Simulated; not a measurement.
## Geometry relaxation, with input and output: Si$_{30}$C$_{32}$As (charge −1) (part 1 of 2)

The run: geometry relaxation of Si$_{30}$C$_{32}$As (defect cell, 63 atoms in the cell, total charge −1). Method and program: DFT, PBEsol, PAW, plane waves.

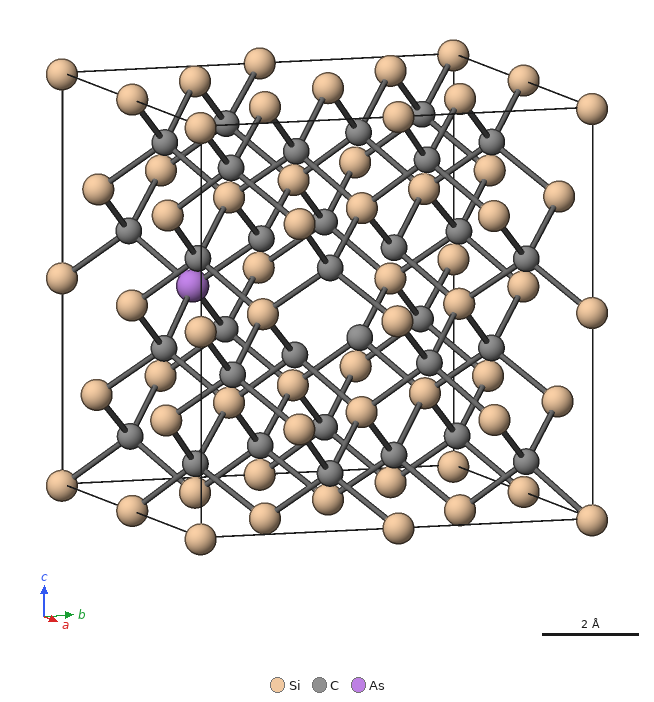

**Figure 1.** The structure as given in the input (ball-and-stick view of the cell of the calculation, seen slightly off an axis). An atom can appear more than once, as a periodic image.

**Input file**
```yaml
crystal:
  lattice:
    - [8.713706, 0.000000, 0.000000]
    - [0.000000, 8.713706, 0.000000]
    - [0.000000, 0.000000, 8.713706]
  atoms:
    - { symbol: Si, position: [0.998326, 0.998920, 0.995448] }
    - { symbol: Si, position: [0.997591, 0.999485, 0.499457] }
    - { symbol: Si, position: [0.999649, 0.503901, 0.998892] }
    - { symbol: Si, position: [0.998350, 0.501751, 0.502301] }
    - { symbol: Si, position: [0.499761, 0.000970, 0.999455] }
    - { symbol: Si, position: [0.499578, 0.000182, 0.498836] }
    - { symbol: Si, position: [0.499861, 0.501059, 0.004086] }
    - { symbol: Si, position: [0.245837, 0.251290, 0.999120] }
    - { symbol: Si, position: [0.249522, 0.749749, 0.002090] }
    - { symbol: Si, position: [0.251675, 0.748306, 0.497653] }
    - { symbol: Si, position: [0.749702, 0.251354, 0.002281] }
    - { symbol: Si, position: [0.748604, 0.246477, 0.498762] }
    - { symbol: Si, position: [0.751527, 0.749223, 0.999310] }
    - { symbol: Si, position: [0.747251, 0.748609, 0.500732] }
    - { symbol: Si, position: [0.252079, 0.997791, 0.249397] }
    - { symbol: Si, position: [0.251094, 0.002372, 0.748515] }
    - { symbol: Si, position: [0.244435, 0.501806, 0.248476] }
    - { symbol: Si, position: [0.250275, 0.501694, 0.748120] }
    - { symbol: Si, position: [0.751739, 0.998386, 0.252358] }
    - { symbol: Si, position: [0.751085, 0.002554, 0.750324] }
    - { symbol: Si, position: [0.753738, 0.496936, 0.249903] }
    - { symbol: Si, position: [0.748705, 0.499441, 0.744967] }
    - { symbol: Si, position: [0.004852, 0.248779, 0.251956] }
    - { symbol: Si, position: [0.997791, 0.252108, 0.750109] }
    - { symbol: Si, position: [0.994579, 0.750904, 0.250454] }
    - { symbol: Si, position: [0.995580, 0.749099, 0.746363] }
    - { symbol: Si, position: [0.501748, 0.247516, 0.251467] }
    - { symbol: Si, position: [0.503765, 0.246968, 0.750675] }
    - { symbol: Si, position: [0.498765, 0.749055, 0.250792] }
    - { symbol: Si, position: [0.499298, 0.746706, 0.747483] }
    - { symbol: C, position: [0.124550, 0.128604, 0.125843] }
    - { symbol: C, position: [0.125050, 0.124910, 0.625706] }
    - { symbol: C, position: [0.125833, 0.624996, 0.125198] }
    - { symbol: C, position: [0.124652, 0.625308, 0.623924] }
    - { symbol: C, position: [0.621958, 0.118981, 0.124841] }
    - { symbol: C, position: [0.625311, 0.124140, 0.624084] }
    - { symbol: C, position: [0.626460, 0.624762, 0.122896] }
    - { symbol: C, position: [0.626226, 0.625049, 0.627150] }
    - { symbol: C, position: [0.375986, 0.371694, 0.124995] }
    - { symbol: C, position: [0.372034, 0.376172, 0.627381] }
    - { symbol: C, position: [0.371732, 0.876452, 0.124615] }
    - { symbol: C, position: [0.376214, 0.879420, 0.622484] }
    - { symbol: C, position: [0.875759, 0.373146, 0.122471] }
    - { symbol: C, position: [0.873806, 0.374060, 0.621688] }
    - { symbol: C, position: [0.874763, 0.874521, 0.127839] }
    - { symbol: C, position: [0.874932, 0.874739, 0.620944] }
    - { symbol: C, position: [0.372768, 0.127058, 0.372239] }
    - { symbol: C, position: [0.378395, 0.127163, 0.873415] }
    - { symbol: C, position: [0.378155, 0.625355, 0.376068] }
    - { symbol: C, position: [0.376933, 0.622766, 0.874435] }
    - { symbol: C, position: [0.875016, 0.124478, 0.373825] }
    - { symbol: C, position: [0.872091, 0.121498, 0.876317] }
    - { symbol: C, position: [0.873139, 0.627895, 0.378988] }
    - { symbol: C, position: [0.871112, 0.622549, 0.872904] }
    - { symbol: C, position: [0.124022, 0.371876, 0.374998] }
    - { symbol: C, position: [0.126552, 0.373171, 0.875207] }
    - { symbol: C, position: [0.122012, 0.871563, 0.376561] }
    - { symbol: C, position: [0.124718, 0.874322, 0.874477] }
    - { symbol: C, position: [0.623743, 0.372466, 0.377820] }
    - { symbol: C, position: [0.623489, 0.376202, 0.872568] }
    - { symbol: C, position: [0.628158, 0.873243, 0.372201] }
    - { symbol: C, position: [0.627331, 0.874431, 0.872522] }
    - { symbol: As, position: [0.249919, 0.243766, 0.502757] }
  symmetry: { detect: false }
kpoints:
  mp_grid: { grid: [1, 1, 1], shift: [0.25, 0.25, 0.25] }
hamiltonian:
  xc: pbesol
total_charge: -1
scf:
  occupations: { method: fermi_dirac, width: 0.01 }
relax:
  f_tol: 0.03
  max_steps: 80
  escape_saddle: false
  adjacent_minimum: "off"
output:
  forces: true
  eigenvalues: true
  populations: true
  charged_corrections: { epsilon: 9.7 }
  write_density: true
  write_potential: true
  elf: true
  volumetric_format: npy
```

Hardware: 1 × NVIDIA H100 80GB HBM3, 4 threads of AMD EPYC, 45 GiB of memory available, shared host.

Command:
```bash
dft run in.yaml --threads 4 --pin off --max-ram 42750MiB --runs-dir r --events-out ev --progress --plain --backend cuda --devices 0, --max-vram 37GiB
```

**What the program printed**
```
Pseudopotentials: kind: paw
Functional definition: PBEsol
  exchange = pbesol_x
  correlation = pbesol_c
Crystal: 63 atoms, lattice volume = 661.620 Å³
Basis set: ecut = 420 eV, 13037 PW (Γ), exchange–correlation on 120×120×120 points (8 copies of the dense FFT grid, shifted against one another)
Bands: 195, of which v1, the nominal top of the filled ones, is band 132 counted from 1 (131 counted from 0)
Symmetry: 1 space group operations
k-points: 1
Non-local potential: Si, projectors of the file, l = 0: 2, l = 1: 2, l = 2: 2
Non-local potential: C, projectors of the file, l = 0: 2, l = 1: 2, l = 2: 1
Non-local potential: As, projectors of the file, l = 0: 2, l = 1: 2, l = 2: 3, l = 3: 1
PAW form: soft (Blöchl's): semilocal exchange-correlation on the pseudo side does not see the compensation charge
PAW frozen core: Si, regenerated for the run's functional, and the local potential with it (the file was generated under x = pbe(κ = 0.804, μ = 0.2195149727645171), c = pbe(β = 0.06672455060314922))
PAW frozen core: C, regenerated for the run's functional, and the local potential with it (the file was generated under x = pbe(κ = 0.804, μ = 0.2195149727645171), c = pbe(β = 0.06672455060314922))
PAW frozen core: As, regenerated for the run's functional, and the local potential with it (the file was generated under x = pbe(κ = 0.804, μ = 0.2195149727645171), c = pbe(β = 0.06672455060314922))
PAW one-centre angular grid: Si, 110 points (default); XC on 64 Gauss nodes
PAW one-centre angular grid: C, 110 points (default); XC on 64 Gauss nodes
PAW one-centre angular grid: As, 590 points (default); XC on 64 Gauss nodes
Initial density: superposition of atomic densities (neutral atoms scaled as one to the charged cell's electrons: chi_scale 0, normalization atom), corrected by the library's trained network
Initial wavefunctions: pseudopotential atomic-orbital guess
Functional: x = pbesol(κ = 0.804, μ = 0.12345679012345678), c = pbesol(β = 0.046)
SCF iter   1: F=—  HF=-31347.218269 eV  |F-HF|=—  |Δ(HF+E_count)|=         —  Δρ=1.56e-2  dr2=2.86e0  ethr=1.77e-3  ⟨swp⟩=6.0  Hψ=889  notcnv=0  defer=29
preconditioner: auto → Resta (q_TF=auto, 2.341 Å⁻¹)  ε∞=4.9  [insulator: Δε(μ)=0.054 eV  Ē_g=11.691 eV  σ=0.010 eV  W_gap=0.87  n_scr=146 (ndim 8)  ℏωp=23.0 eV  f_vac=0.000  D(μ)=23.54/eV (n_scr^D=178)  ε∞_Penn≈4.9]
SCF iter   2: F=—  HF=-31346.851652 eV  |F-HF|=—  |Δ(HF+E_count)|=   3.67e-1  Δρ=1.32e-2  dr2=2.06e0  ethr=1.08e-3  ⟨swp⟩=2.0  Hψ=228  notcnv=0  defer=53
SCF iter   3: F=—  HF=-31346.797434 eV  |F-HF|=—  |Δ(HF+E_count)|=   5.42e-2  Δρ=9.93e-3  dr2=1.32e0  ethr=7.79e-4  ⟨swp⟩=1.0  Hψ=139  notcnv=0  defer=56
SCF iter   4: F=—  HF=-31346.922993 eV  |F-HF|=—  |Δ(HF+E_count)|=   1.26e-1  Δρ=2.20e-2  dr2=7.28e0  ethr=5.00e-4  ⟨swp⟩=1.0  Hψ=139  notcnv=0  defer=56  recentre
SCF iter   5: F=—  HF=-31346.764535 eV  |F-HF|=—  |Δ(HF+E_count)|=   1.58e-1  Δρ=9.12e-3  dr2=1.10e0  ethr=5.00e-4  ⟨swp⟩=1.0  Hψ=139  notcnv=0  defer=56
SCF iter   6: F=—  HF=-31346.769579 eV  |F-HF|=—  |Δ(HF+E_count)|=   5.04e-3  Δρ=1.22e-2  dr2=2.28e0  ethr=4.17e-4  ⟨swp⟩=1.0  Hψ=139  notcnv=0  defer=56
SCF iter   7: F=—  HF=-31346.748288 eV  |F-HF|=—  |Δ(HF+E_count)|=   2.13e-2  Δρ=4.71e-3  dr2=3.43e-1  ethr=4.17e-4  ⟨swp⟩=1.0  Hψ=139  notcnv=0  defer=56
SCF iter   8: F=—  HF=-31346.742231 eV  |F-HF|=—  |Δ(HF+E_count)|=   6.06e-3  Δρ=2.08e-3  dr2=6.26e-2  ethr=1.30e-4  ⟨swp⟩=1.0  Hψ=139  notcnv=0  defer=56
SCF iter   9: F=—  HF=-31346.739417 eV  |F-HF|=—  |Δ(HF+E_count)|=   2.81e-3  Δρ=6.22e-4  dr2=4.79e-3  ethr=2.37e-5  ⟨swp⟩=1.0  Hψ=139  notcnv=0  defer=56
SCF iter  10: F=—  HF=-31346.744740 eV  |F-HF|=—  |Δ(HF+E_count)|=   5.32e-3  Δρ=7.35e-4  dr2=8.03e-3  ethr=1.82e-6  ⟨swp⟩=2.0  Hψ=356  notcnv=0  defer=56
SCF iter  11: F=—  HF=-31346.744650 eV  |F-HF|=—  |Δ(HF+E_count)|=   8.92e-5  Δρ=3.34e-4  dr2=1.63e-3  ethr=1.82e-6  ⟨swp⟩=1.0  Hψ=139  notcnv=0  defer=56
SCF iter  12: F=—  HF=-31346.744625 eV  |F-HF|=—  |Δ(HF+E_count)|=   2.49e-5  Δρ=1.29e-4  dr2=2.54e-4  ethr=6.19e-7  ⟨swp⟩=1.0  Hψ=139  notcnv=0  defer=56
SCF iter  13: F=-31346.744611 eV  HF=-31346.744622 eV  |F-HF|=1.16e-5  |Δ(HF+E_count)|=   2.99e-6  Δρ=2.84e-5  dr2=1.31e-5  ethr=8.52e-9  ⟨swp⟩=22.0  Hψ=2502  notcnv=0
SCF 1 converged in 13 iterations: F = -31346.744611 eV  dr2 = 1.31e-5
  greatest PAW one-centre occupation: 1.000 electrons in one spin orbital (limit 2), on the As atom at site 62 (counted from 0), in its partial waves of l = 2
relax step   1: F+E_penalty+E_count = -31346.74461077 eV  Δ(F+E_penalty+E_count) = +0.000e0 eV  max|allowed force component| = 2.940e0 eV/Å  Δτ_max = 0.0000 Å  (13 SCF iters, dr2 threshold 2.25e-5 eV, accepted)
Initial density: handed on by an earlier stage of this run
Initial wavefunctions: those handed on with the density
iter 1 solved again at ethr=4.39e-4 eV; its pass at ethr=3.10e-3 eV (dr2=1.16e0 eV) is discarded
SCF iter   1: F=—  HF=-31348.150133 eV  |F-HF|=—  |Δ(HF+E_count)|=         —  Δρ=1.06e-2  dr2=1.15e0  ethr=4.39e-4  ⟨swp⟩=1.0  Hψ=627  notcnv=0  defer=56
preconditioner: auto → Resta (q_TF=auto, 2.341 Å⁻¹)  ε∞=4.8  [insulator: Δε(μ)=0.037 eV  Ē_g=11.788 eV  σ=0.010 eV  W_gap=0.73  n_scr=146 (ndim 8)  ℏωp=23.0 eV  f_vac=0.000  D(μ)=47.18/eV (n_scr^D=484)  ε∞_Penn≈4.8]
SCF iter   2: F=—  HF=-31348.049684 eV  |F-HF|=—  |Δ(HF+E_count)|=   1.00e-1  Δρ=8.09e-3  dr2=7.21e-1  ethr=4.37e-4  ⟨swp⟩=2.0  Hψ=142  notcnv=0  defer=56
SCF iter   3: F=—  HF=-31348.020241 eV  |F-HF|=—  |Δ(HF+E_count)|=   2.94e-2  Δρ=5.12e-3  dr2=3.36e-1  ethr=2.73e-4  ⟨swp⟩=1.0  Hψ=139  notcnv=0  defer=56
SCF iter   4: F=—  HF=-31348.011248 eV  |F-HF|=—  |Δ(HF+E_count)|=   8.99e-3  Δρ=5.26e-3  dr2=3.66e-1  ethr=1.27e-4  ⟨swp⟩=1.0  Hψ=139  notcnv=0  defer=56
relax step   2: F+E_penalty+E_count = -31348.00679097 eV  Δ(F+E_penalty+E_count) = -1.262e0 eV  max|allowed force component| = 1.156e0 eV/Å  Δτ_max = 0.0910 Å  (10 SCF iters, dr2 threshold 1.00e-4 eV, accepted)
preconditioner: auto → Resta (q_TF=auto, 2.341 Å⁻¹)  ε∞=4.8  [insulator: Δε(μ)=0.056 eV  Ē_g=11.797 eV  σ=0.010 eV  W_gap=0.89  n_scr=146 (ndim 8)  ℏωp=23.0 eV  f_vac=0.000  D(μ)=21.38/eV (n_scr^D=170)  ε∞_Penn≈4.8]
preconditioner: auto → Kerker (q_TF=auto, 2.341 Å⁻¹)  [metal: Δε(μ)=0.017 eV  Ē_g=11.794 eV  σ=0.010 eV  W_gap=0.41  n_scr=146 (ndim 8)  ℏωp=23.0 eV  f_vac=0.000  D(μ)=85.60/eV (n_scr^D=1308)]
relax step   3: F+E_penalty+E_count = -31348.43747822 eV  Δ(F+E_penalty+E_count) = -4.307e-1 eV  max|allowed force component| = 2.750e-1 eV/Å  Δτ_max = 0.0915 Å  (12 SCF iters, dr2 threshold 8.35e-5 eV, accepted)
preconditioner: auto → Resta (q_TF=auto, 2.341 Å⁻¹)  ε∞=4.8  [insulator: Δε(μ)=0.044 eV  Ē_g=11.781 eV  σ=0.010 eV  W_gap=0.80  n_scr=146 (ndim 8)  ℏωp=23.0 eV  f_vac=0.000  D(μ)=36.66/eV (n_scr^D=364)  ε∞_Penn≈4.8]
preconditioner: auto → Kerker (q_TF=auto, 2.341 Å⁻¹)  [metal: Δε(μ)=0.011 eV  Ē_g=11.780 eV  σ=0.010 eV  W_gap=0.26  n_scr=146 (ndim 8)  ℏωp=23.0 eV  f_vac=0.000  D(μ)=112.27/eV (n_scr^D=1934)]
preconditioner: auto → Resta (q_TF=auto, 2.341 Å⁻¹)  ε∞=4.8  [insulator: Δε(μ)=0.027 eV  Ē_g=11.781 eV  σ=0.010 eV  W_gap=0.60  n_scr=146 (ndim 8)  ℏωp=23.0 eV  f_vac=0.000  D(μ)=64.95/eV (n_scr^D=846)  ε∞_Penn≈4.8]
relax step   4: F+E_penalty+E_count = -31348.45282524 eV  Δ(F+E_penalty+E_count) = -1.535e-2 eV  max|allowed force component| = 1.010e-1 eV/Å  Δτ_max = 0.0119 Å  (13 SCF iters, dr2 threshold 4.73e-6 eV, accepted)
preconditioner: auto → Resta (q_TF=auto, 2.341 Å⁻¹)  ε∞=4.8  [insulator: Δε(μ)=0.044 eV  Ē_g=11.780 eV  σ=0.010 eV  W_gap=0.80  n_scr=146 (ndim 8)  ℏωp=23.0 eV  f_vac=0.000  D(μ)=35.46/eV (n_scr^D=340)  ε∞_Penn≈4.8]
preconditioner: auto → Kerker (q_TF=auto, 2.341 Å⁻¹)  [metal: Δε(μ)=0.014 eV  Ē_g=11.780 eV  σ=0.010 eV  W_gap=0.33  n_scr=146 (ndim 8)  ℏωp=23.0 eV  f_vac=0.000  D(μ)=90.76/eV (n_scr^D=1356)]
preconditioner: auto → Resta (q_TF=auto, 2.341 Å⁻¹)  ε∞=4.8  [insulator: Δε(μ)=0.040 eV  Ē_g=11.780 eV  σ=0.010 eV  W_gap=0.76  n_scr=146 (ndim 8)  ℏωp=23.0 eV  f_vac=0.000  D(μ)=43.49/eV (n_scr^D=460)  ε∞_Penn≈4.8]
relax step   5: F+E_penalty+E_count = -31348.46215236 eV  Δ(F+E_penalty+E_count) = -9.327e-3 eV  max|allowed force component| = 1.488e-1 eV/Å  Δτ_max = 0.0182 Å  (14 SCF iters, accepted)
preconditioner: auto → Resta (q_TF=auto, 2.341 Å⁻¹)  ε∞=4.8  [insulator: Δε(μ)=0.120 eV  Ē_g=11.773 eV  σ=0.010 eV  W_gap=1.00  n_scr=146 (ndim 8)  ℏωp=23.0 eV  f_vac=0.000  D(μ)=0.98/eV (n_scr^D=0)  ε∞_Penn≈4.8]
relax step   6: F+E_penalty+E_count = -31348.29100056 eV  Δ(F+E_penalty+E_count) = +1.712e-1 eV  max|allowed force component| = 7.132e-1 eV/Å  Δτ_max = 0.1078 Å  (11 SCF iters, dr2 threshold 2.98e-6 eV, rejected (line search))
preconditioner: auto → Resta (q_TF=auto, 2.341 Å⁻¹)  ε∞=4.8  [insulator: Δε(μ)=0.045 eV  Ē_g=11.798 eV  σ=0.010 eV  W_gap=0.81  n_scr=146 (ndim 8)  ℏωp=23.0 eV  f_vac=0.000  D(μ)=33.89/eV (n_scr^D=304)  ε∞_Penn≈4.8]
relax step   7: F+E_penalty+E_count = -31348.46738700 eV  Δ(F+E_penalty+E_count) = -5.235e-3 eV  max|allowed force component| = 7.689e-2 eV/Å  Δτ_max = 0.0157 Å  (15 SCF iters, accepted)
preconditioner: auto → Resta (q_TF=auto, 2.341 Å⁻¹)  ε∞=4.8  [insulator: Δε(μ)=0.099 eV  Ē_g=11.780 eV  σ=0.010 eV  W_gap=0.99  n_scr=146 (ndim 8)  ℏωp=23.0 eV  f_vac=0.000  D(μ)=2.83/eV (n_scr^D=6)  ε∞_Penn≈4.8]
SCF iter  13: F=—  HF=-31348.457716 eV  |F-HF|=—  |Δ(HF+E_count)|=   4.85e-3  Δρ=8.34e-5  dr2=1.18e-4  ethr=3.12e-7  ⟨swp⟩=1.0  Hψ=139  notcnv=0  defer=56
SCF iter  14: F=-31348.457713 eV  HF=-31348.457714 eV  |F-HF|=6.91e-7  |Δ(HF+E_count)|=   2.46e-6  Δρ=1.56e-5  dr2=1.29e-6  ethr=5.98e-10  ⟨swp⟩=20.0  Hψ=2422  notcnv=0
SCF 8 converged in 14 iterations: F = -31348.457713 eV  dr2 = 1.29e-6
relax step   8: F+E_penalty+E_count = -31348.45771309 eV  Δ(F+E_penalty+E_count) = +9.674e-3 eV  max|allowed force component| = 2.719e-1 eV/Å  Δτ_max = 0.0238 Å  (14 SCF iters, dr2 threshold 1.58e-6 eV, rejected (line search))
iter 1 solved again at ethr=3.55e-4 eV; its pass at ethr=3.10e-3 eV (dr2=9.37e-1 eV) is discarded
SCF iter   1: F=—  HF=-31348.498281 eV  |F-HF|=—  |Δ(HF+E_count)|=         —  Δρ=7.83e-3  dr2=9.23e-1  ethr=3.55e-4  ⟨swp⟩=1.0  Hψ=464  notcnv=0  defer=56
preconditioner: auto → Resta (q_TF=auto, 2.341 Å⁻¹)  ε∞=4.8  [insulator: Δε(μ)=0.042 eV  Ē_g=11.779 eV  σ=0.010 eV  W_gap=0.78  n_scr=146 (ndim 8)  ℏωp=23.0 eV  f_vac=0.000  D(μ)=38.48/eV (n_scr^D=388)  ε∞_Penn≈4.8]
SCF iter   2: F=—  HF=-31348.492042 eV  |F-HF|=—  |Δ(HF+E_count)|=   6.24e-3  Δρ=9.32e-3  dr2=1.11e0  ethr=3.50e-4  ⟨swp⟩=2.0  Hψ=140  notcnv=0  defer=56
SCF iter   3: F=—  HF=-31348.472054 eV  |F-HF|=—  |Δ(HF+E_count)|=   2.00e-2  Δρ=2.77e-3  dr2=8.83e-2  ethr=3.50e-4  ⟨swp⟩=1.0  Hψ=139  notcnv=0  defer=56
SCF iter   4: F=—  HF=-31348.468735 eV  |F-HF|=—  |Δ(HF+E_count)|=   3.32e-3  Δρ=1.24e-3  dr2=2.40e-2  ethr=3.34e-5  ⟨swp⟩=1.0  Hψ=139  notcnv=0  defer=56
SCF iter   5: F=—  HF=-31348.467077 eV  |F-HF|=—  |Δ(HF+E_count)|=   1.66e-3  Δρ=6.71e-4  dr2=5.19e-3  ethr=9.08e-6  ⟨swp⟩=1.0  Hψ=139  notcnv=0  defer=56
SCF iter   6: F=—  HF=-31348.466388 eV  |F-HF|=—  |Δ(HF+E_count)|=   6.89e-4  Δρ=1.04e-3  dr2=1.77e-2  ethr=1.97e-6  ⟨swp⟩=2.0  Hψ=140  notcnv=0  defer=56  recentre
SCF iter   7: F=—  HF=-31348.464945 eV  |F-HF|=—  |Δ(HF+E_count)|=   1.44e-3  Δρ=3.73e-4  dr2=2.54e-3  ethr=1.97e-6  ⟨swp⟩=2.0  Hψ=140  notcnv=0  defer=56
SCF iter   8: F=—  HF=-31348.470321 eV  |F-HF|=—  |Δ(HF+E_count)|=   5.38e-3  Δρ=1.63e-4  dr2=4.26e-4  ethr=9.64e-7  ⟨swp⟩=1.0  Hψ=139  notcnv=0  defer=56
SCF iter   9: F=—  HF=-31348.469410 eV  |F-HF|=—  |Δ(HF+E_count)|=   9.11e-4  Δρ=5.18e-5  dr2=4.37e-5  ethr=1.61e-7  ⟨swp⟩=1.0  Hψ=139  notcnv=0  defer=56
SCF iter  10: F=—  HF=-31348.469627 eV  |F-HF|=—  |Δ(HF+E_count)|=   2.17e-4  Δρ=3.92e-5  dr2=2.34e-5  ethr=1.66e-8  ⟨swp⟩=2.0  Hψ=140  notcnv=0  defer=56
SCF iter  11: F=—  HF=-31348.469626 eV  |F-HF|=—  |Δ(HF+E_count)|=   4.91e-7  Δρ=1.22e-5  dr2=2.51e-6  ethr=8.88e-9  ⟨swp⟩=1.0  Hψ=139  notcnv=0  defer=56
SCF iter  12: F=—  HF=-31348.469626 eV  |F-HF|=—  |Δ(HF+E_count)|=   7.32e-8  Δρ=2.53e-6  dr2=1.09e-7  ethr=9.49e-10  ⟨swp⟩=2.0  Hψ=198  notcnv=0  defer=56
SCF iter  13: F=-31348.469626 eV  HF=-31348.469626 eV  |F-HF|=4.90e-8  |Δ(HF+E_count)|=   5.28e-9  Δρ=2.16e-6  dr2=5.72e-8  ethr=3.79e-11  ⟨swp⟩=18.0  Hψ=1698  notcnv=0
SCF 9 converged in 13 iterations: F = -31348.469626 eV  dr2 = 5.72e-8
relax step   9: F+E_penalty+E_count = -31348.46962601 eV  Δ(F+E_penalty+E_count) = -2.239e-3 eV  max|allowed force component| = 1.281e-2 eV/Å  Δτ_max = 0.0108 Å  (13 SCF iters, accepted)
```

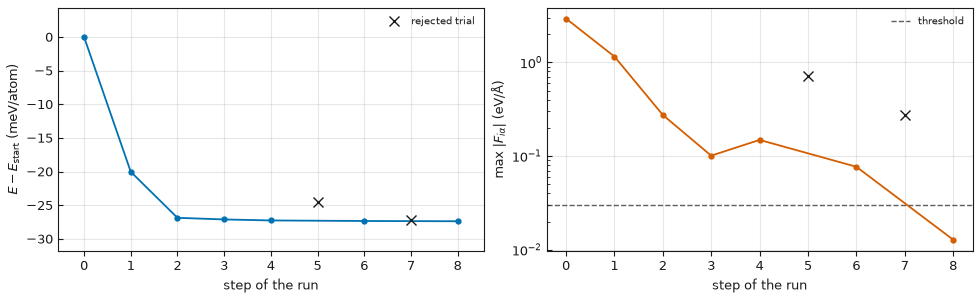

**Figure 2.** Progress of the relaxation, step by step (the first geometry is step 0 here and step 1 in the log).

The PBEsol relaxation behind this (63 atoms in its input) needed 27 s (wall time) on one NVIDIA H100 GPU, with 4 threads of AMD EPYC 7R13. The machine was shared, and the program was a development build.
